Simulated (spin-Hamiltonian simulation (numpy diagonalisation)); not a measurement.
# Magnetic moment of Mn²⁺ against temperature and field

Computed from a spin Hamiltonian for Mn²⁺ in a powder, as isolated centres without exchange between them. Spin S = 5/2; g = 2.0077, 2.0072 and 2.0096 along x, y and z; no zero-field splitting. χ is taken as moment over field at 0.5 T.

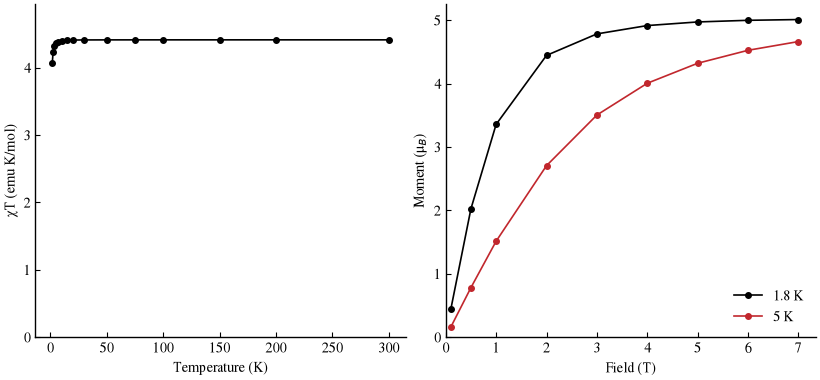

At 300 K χT is 4.413 emu K/mol, an effective moment of 5.94 μ_B. Free spins with S = 5/2 and these g values give the same: N_A μ_B² g² S(S + 1)/3k_B = 4.413. On cooling to 1.8 K it falls by 7.7 %. The field of 0.5 T used here begins to saturate the spins at such temperatures, which accounts for it. At 1.8 K and 7 T the moment is 5.01 μ_B, close to the saturation value g S = 5.02 μ_B.
